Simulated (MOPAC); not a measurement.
# C2H6BS (SMILES [CH2]B(C)S) at AM1

Aim: the adiabatic ionisation energy of C2H6BS at AM1, from 2 runs. 

The calculation is run with MOPAC 23.2.5.

19 further runs of the same task are left out: 1 that didn't finish, 18 set aside as unsound or not needed.

## 1. Starting point

C2H6BS has 10 atoms, charge 0, and is taken as a doublet. SMILES: `[CH2]B(C)S`. All atoms were displaced at random from a relaxed shape. The run starts from this shape.

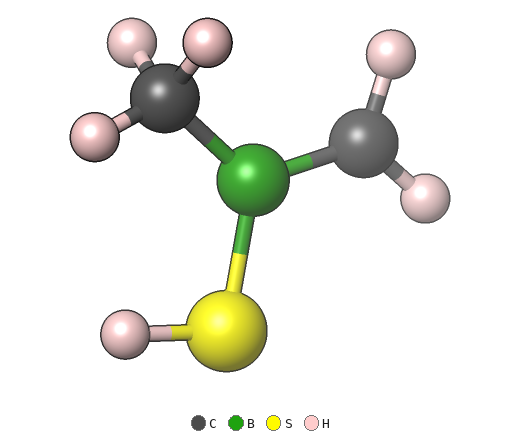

Viewed from a chosen angle; carbon dark grey, boron green, sulfur yellow, hydrogen pink.

## 2. A structure relaxation at AM1

File input.mop:

```
DISP EF CYCLES=300 UHF DOUBLET GRADIENTS PRECISE GNORM=0.01 AM1 AUX(PRECISION=6) THREADS=1
C2H6BS optimise

C     -1.338711 1     0.715670 1    -0.629198 1
B      0.004956 1     0.122691 1    -0.335238 1
C      0.400091 1    -0.538306 1     1.044484 1
S      1.194993 1     0.217519 1    -1.724419 1
H     -2.135130 1     0.750754 1     0.142149 1
H     -1.628882 1     1.169779 1    -1.576059 1
H     -0.191448 1    -1.456944 1     1.164264 1
H      0.093071 1     0.122110 1     1.870734 1
H      1.419475 1    -0.808611 1     1.153463 1
H      2.228565 1    -0.386700 1    -1.157770 1
```

Command:

```sh
$ mopac input.mop
```

input.out:

```text
MOPAC v23.2.5
AM1 CALCULATION RESULTS
[...]
 *  GNORM      - EXIT WHEN GRADIENT NORM DROPS BELOW 0.010
[...]
           Empirical Formula: C2 H6 B S  =    10 atoms
      MOLECULAR POINT GROUP   :   C1
[...]
 CYCLE:     1 TIME:   0.004 TIME LEFT:  2.00D  GRAD.:   113.928 HEAT:  11.30088
[...]
 CYCLE:    94 TIME:   0.000 TIME LEFT:  2.00D  GRAD.:     0.006 HEAT:  4.412441
[...]
     SCF FIELD WAS ACHIEVED
[...]
                              SUM =          4.41244 KCAL/MOL = FINAL HEAT OF FORMATION
          TOTAL ENERGY            =       -602.40927 EV
          ELECTRONIC ENERGY       =      -1880.96390 EV
          CORE-CORE REPULSION     =       1278.55463 EV
          COSMO AREA              =        117.77 SQUARE ANGSTROMS
          COSMO VOLUME            =        105.17 CUBIC ANGSTROMS
          GRADIENT NORM           =          0.00602          =       0.00190 PER ATOM
          IONIZATION POTENTIAL    =          9.356093 EV
          ALPHA SOMO LUMO (EV)    =         -9.356  0.892
          BETA  SOMO LUMO (EV)    =         -9.934  0.402
          NO. OF ALPHA ELECTRONS  =         12
          NO. OF BETA  ELECTRONS  =         11
          MOLECULAR WEIGHT        =         72.9394         POINT GROUP:  C1
[...]
                             CARTESIAN COORDINATES
   1    C       -1.318571378     0.684496271    -0.608910873
   2    B        0.048650312     0.102575583    -0.355927246
   3    C        0.340447065    -0.603205074     0.974307397
   4    S        1.192782950     0.314829634    -1.643921789
   5    H       -1.635245585     1.556999926    -0.044670309
   6    H       -1.975523497     0.245486251    -1.353469312
   7    H       -0.373265730    -1.451596905     1.060543087
   8    H        0.149280938     0.132447077     1.785871117
   9    H        1.384139152    -0.973868595     1.030101975
  10    H        2.242005773    -0.270376147    -1.095614859
           Empirical Formula: C2 H6 B S  =    10 atoms
[...]
              NET ATOMIC CHARGES AND DIPOLE CONTRIBUTIONS
  ATOM NO.   TYPE          CHARGE      No. of ELECS.   s-Pop       p-Pop
    1          C          -0.328683        4.3287     1.30608     3.02260
    2          B           0.058423        2.9416     1.18171     1.75986
    3          C          -0.298291        4.2983     1.23420     3.06409
    4          S           0.014433        5.9856     1.86514     4.12042
    5          H           0.124833        0.8752     0.87517
    6          H           0.127519        0.8725     0.87248
    7          H           0.100915        0.8991     0.89909
    8          H           0.099750        0.9003     0.90025
    9          H           0.072685        0.9273     0.92731
   10          H           0.028416        0.9716     0.97158
 DIPOLE           X         Y         Z       TOTAL
 POINT-CHG.     0.180    -0.099     0.076     0.218
 HYBRID         0.003    -0.574     1.296     1.418
 SUM            0.182    -0.673     1.372     1.539
[...]
                    (S**2)  =    0.761471
[...]
 * JOB ENDED NORMALLY *
[...]
```

Wall time 0.26 s (1 thread of Arm Neoverse V2, shared host).

Steps, from the record of the run:

```
step  energy from the first frame kept (eV)  largest force (eV/Å)
   0                                 0.0000                2.7270
   4                                -0.2338                1.0670
   8                                -0.2687                0.2819
  12                                -0.2748                0.1105
  16                                -0.2763                0.0336
  20                                -0.2768                0.0094
  24                                -0.2769                0.0080
  28                                -0.2769                0.0142
  32                                -0.2770                0.0285
  36                                -0.2776                0.0147
  40                                -0.2780                0.0081
  44                                -0.2783                0.0288
  48                                -0.2785                0.0101
  52                                -0.2786                0.0257
  56                                -0.2798                0.2235
  60                                -0.2837                0.1852
  64                                -0.2891                0.1241
  68                                -0.2939                0.1043
  72                                -0.2962                0.0659
  76                                -0.2976                0.0868
  80                                -0.2986                0.0383
  84                                -0.2987                0.0082
  88                                -0.2987                0.0046
  92                                -0.2987                0.0006
  93                                -0.2987                0.0001
```

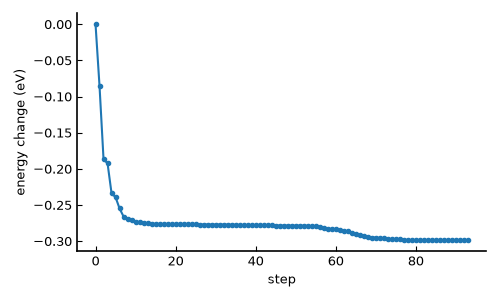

Energy along the run.

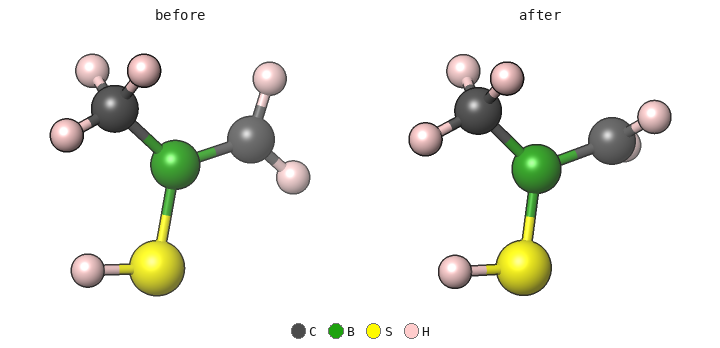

Before and after, at one scale.

After the run. Bond lengths: C1–B2 1.507 Å, B2–C3 1.534 Å, B2–S4 1.736 Å, C1–H5 1.086 Å, C1–H6 1.086 Å, C3–H7 1.112 Å, C3–H8 1.112 Å, C3–H9 1.109 Å, S4–H10 1.321 Å. Some angles: C1–B2–C3 119.7°, C1–B2–S4 115.2°, C3–B2–S4 125.1°, B2–C1–H5 119.2°, B2–C1–H6 120.5°, B2–C3–H7 107.2°, B2–C3–H8 107.2°, B2–C3–H9 112.1°, B2–S4–H10 99.3°, H5–C1–H6 120.3°.

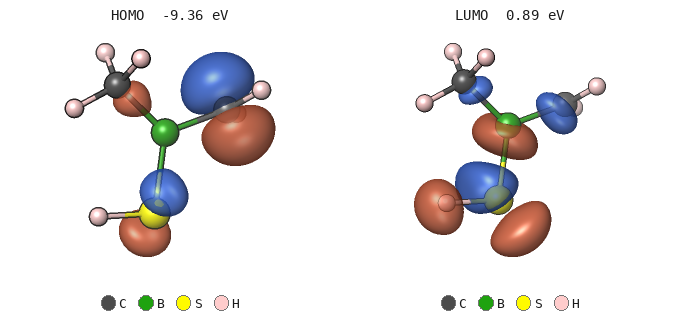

Frontier orbitals of this run (spin up), surfaces at ±0.2 Å^-3/2.

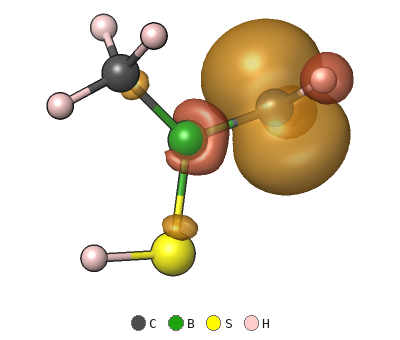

Spin density, surfaces at ±0.03 e/Å³.

## 3. The singlet cation: a geometry optimisation at AM1

File job.mop:

```
AM1 DISP GNORM=0.05 CYCLES=300 CHARGE=1 AUX(PRECISION=9) THREADS=1
optimise of C2H6BS

C     -1.318571 +1     0.684496 +1    -0.608911 +1
B      0.048650 +1     0.102576 +1    -0.355927 +1
C      0.340447 +1    -0.603205 +1     0.974307 +1
S      1.192783 +1     0.314830 +1    -1.643922 +1
H     -1.635246 +1     1.557000 +1    -0.044670 +1
H     -1.975523 +1     0.245486 +1    -1.353469 +1
H     -0.373266 +1    -1.451597 +1     1.060543 +1
H      0.149281 +1     0.132447 +1     1.785871 +1
H      1.384139 +1    -0.973869 +1     1.030102 +1
H      2.242006 +1    -0.270376 +1    -1.095615 +1
```

Command:

```sh
$ mopac job.mop
```

job.out:

```text
MOPAC v23.2.5
AM1 CALCULATION RESULTS
[...]
 *  GNORM      - EXIT WHEN GRADIENT NORM DROPS BELOW 0.050
[...]
           Empirical Formula: C2 H6 B S  =    10 atoms
      MOLECULAR POINT GROUP   :   C1
[...]
 CYCLE:     1 TIME:   0.004 TIME LEFT:  2.00D  GRAD.:    51.410 HEAT:  207.7951
[...]
 CYCLE:    35 TIME:   0.000 TIME LEFT:  2.00D  GRAD.:     0.047 HEAT:  204.7700
[...]
     SCF FIELD WAS ACHIEVED
[...]
                              SUM =        204.76997 KCAL/MOL = FINAL HEAT OF FORMATION
          TOTAL ENERGY            =       -593.72095 EV
          ELECTRONIC ENERGY       =      -1879.19621 EV
          CORE-CORE REPULSION     =       1285.47526 EV
          COSMO AREA              =        117.52 SQUARE ANGSTROMS
          COSMO VOLUME            =        104.80 CUBIC ANGSTROMS
          GRADIENT NORM           =          0.04714          =       0.01491 PER ATOM
          IONIZATION POTENTIAL    =         15.275831 EV
          HOMO LUMO ENERGIES (EV) =        -15.276 -7.794
          NO. OF FILLED LEVELS    =         11
          MOLECULAR WEIGHT        =         72.9394         POINT GROUP:  Cs
[...]
                             CARTESIAN COORDINATES
   1    C       -1.289017562     0.643791546    -0.539386565
   2    B        0.118695695     0.123798389    -0.435710715
   3    C        0.248893455    -0.585397667     0.936141323
   4    S        1.241530255     0.341959096    -1.657254208
   5    H       -1.550239146     1.636713483    -0.133337656
   6    H       -2.096170972    -0.000900021    -0.929021575
   7    H       -0.475473616    -1.428259132     0.994643983
   8    H        0.065506056     0.146299150     1.754571309
   9    H        1.288344823    -0.978584904     1.009994108
  10    H        2.269126650    -0.279643021    -1.085861163
           Empirical Formula: C2 H6 B S  =    10 atoms
[...]
              NET ATOMIC CHARGES AND DIPOLE CONTRIBUTIONS
  ATOM NO.   TYPE          CHARGE      No. of ELECS.   s-Pop       p-Pop
    1          C           0.246822        3.7532     1.37409     2.37909
    2          B          -0.191260        3.1913     1.20657     1.98469
    3          C          -0.277286        4.2773     1.23992     3.03737
    4          S           0.373452        5.6265     1.86067     3.76587
    5          H           0.188160        0.8118     0.81184
    6          H           0.188146        0.8119     0.81185
    7          H           0.132582        0.8674     0.86742
    8          H           0.133115        0.8669     0.86689
    9          H           0.140673        0.8593     0.85933
   10          H           0.065597        0.9344     0.93440
 DIPOLE           X         Y         Z       TOTAL
 POINT-CHG.    -3.562     1.159     0.065     3.747
 HYBRID        -0.513    -0.528     1.439     1.616
 SUM           -4.076     0.631     1.504     4.390
[...]
 * JOB ENDED NORMALLY *
[...]
```

Run time: 0.1 s. Hardware: 1 thread of Arm Neoverse V2, shared host.

Step by step:

```
step  energy from the first frame kept (eV)  largest force (eV/Å)
   0                                 0.0000                1.4217
   2                                -0.0479                0.7096
   4                                -0.0608                0.5518
   6                                -0.0708                0.3680
   8                                -0.0779                0.3813
  10                                -0.0881                0.1997
  12                                -0.1096                0.1301
  14                                -0.1261                0.1174
  16                                -0.1289                0.0615
  18                                -0.1296                0.0359
  20                                -0.1305                0.0386
  22                                -0.1309                0.0329
  24                                -0.1311                0.0130
  26                                -0.1312                0.0079
  28                                -0.1312                0.0034
  30                                -0.1312                0.0047
  32                                -0.1312                0.0021
  34                                -0.1312                0.0010
```

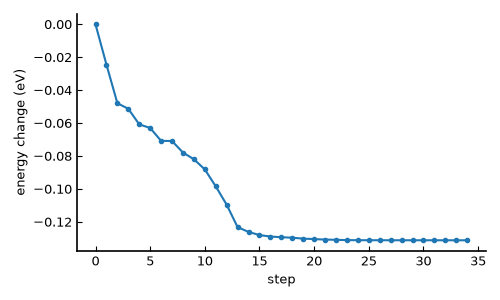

Energy along the run.

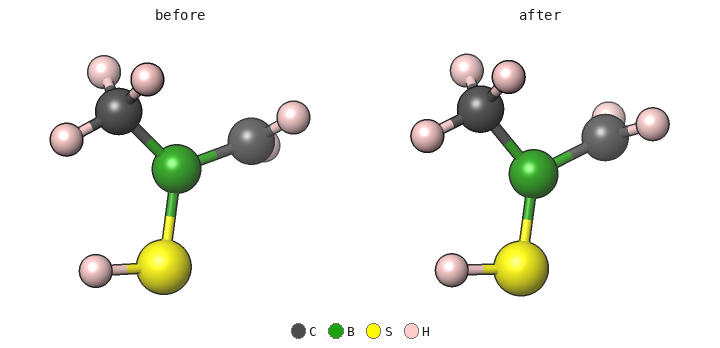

Before and after, at one scale.

After the run. Bond lengths: C1–B2 1.504 Å, B2–C3 1.550 Å, B2–S4 1.673 Å, C1–H5 1.104 Å, C1–H6 1.104 Å, C3–H7 1.113 Å, C3–H8 1.113 Å, C3–H9 1.114 Å, S4–H10 1.330 Å. Some angles: C1–B2–C3 107.3°, C1–B2–S4 122.2°, C3–B2–S4 130.5°, B2–C1–H5 120.5°, B2–C1–H6 120.4°, B2–C3–H7 109.8°, B2–C3–H8 109.6°, B2–C3–H9 107.4°, B2–S4–H10 98.3°, H5–C1–H6 118.8°.

## 4. What came out

At AM1:

| quantity | value |
| --- | --- |
| run 1, AM1: total energy at the end | -22.13813 Eh |
| run 1, AM1: dipole moment | 1.54 D |
| run 1, AM1: HOMO energy (over α and β) | -9.36 eV |
| run 1, AM1: LUMO energy (over α and β) | 0.40 eV |
| run 1, AM1: heat of formation | 4.4 kcal/mol |
| run 1, AM1: ⟨S²⟩ | 0.761 |
| singlet cation: total energy at the end | -21.81884 Eh |
| singlet cation: HOMO energy | -15.28 eV |
| singlet cation: LUMO energy | -7.79 eV |
| singlet cation: HOMO–LUMO gap | 7.48 eV |
| singlet cation: heat of formation | 204.8 kcal/mol |
| adiabatic ionisation energy (to the singlet cation, no zero-point term) | 8.688 eV |

What this shows: The adiabatic ionisation energy (to the singlet cation, no zero-point term) is 8.69 eV (200 kcal/mol). The optimisation (run 1, AM1) took 93 steps and changed the energy by -0.299 eV. The optimisation (singlet cation) took 34 steps and changed the energy by -0.131 eV.
